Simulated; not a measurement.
The electronic bands computed for Ge wire along [110], 12 atoms a period, H-terminated.

Level of theory: DFT PBE, plane waves, PAW; bands of a perfect wire; PAW set soft_1. Run with cutoff 420 eV, 1×1×20 k-mesh, Fermi-Dirac occupations, smearing width 0.05 eV, PAW set soft 1. The program's warnings: xc potential rough in thin density.

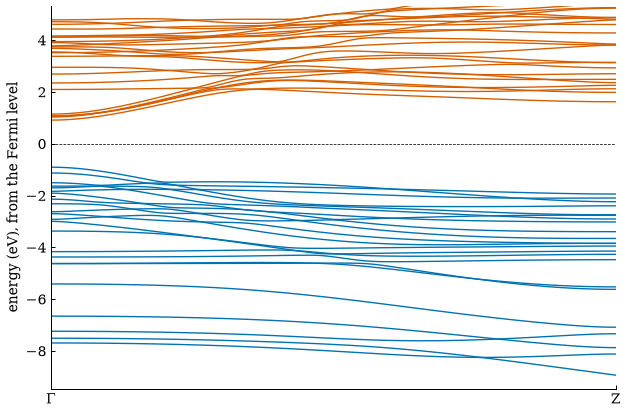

Electronic bands along the path; lines of filled and empty bands in two colours.

**Question.** Describe the result.

The path shows a direct gap of 1.82 eV (valence top at Γ, conduction bottom at Γ). The 180 valence electrons fill 90 bands exactly, which allows a gap.

Electronic bands along the path, in eV, zero at the Fermi level; v1 is the highest filled band, c1 the lowest empty one:

```
point     v4     v3     v2     v1    c1    c2    c3    c4
    Γ  -1.64  -1.51  -1.13  -0.90  0.91  1.03  1.06  1.08
    Z  -2.40  -2.24  -2.10  -1.94  1.62  1.98  2.12  2.26
```

Measured cost: 3.2 min on 4 threads of Arm Neoverse V2, shared host (SCF, bands and DOS, PBE, GeH, 24 atoms, k-mesh 1×1×20, cutoff 420 eV).

[Logs are printed without paths, hosts, clocks, repeated set-up lines and the standing remarks that a program may print on its own settings, such as how far it seeks lower states.]

[Hosts, paths, dates, database ids (printed as entryN), source tags and the programs' standing remarks are cut or masked in the printed files.]
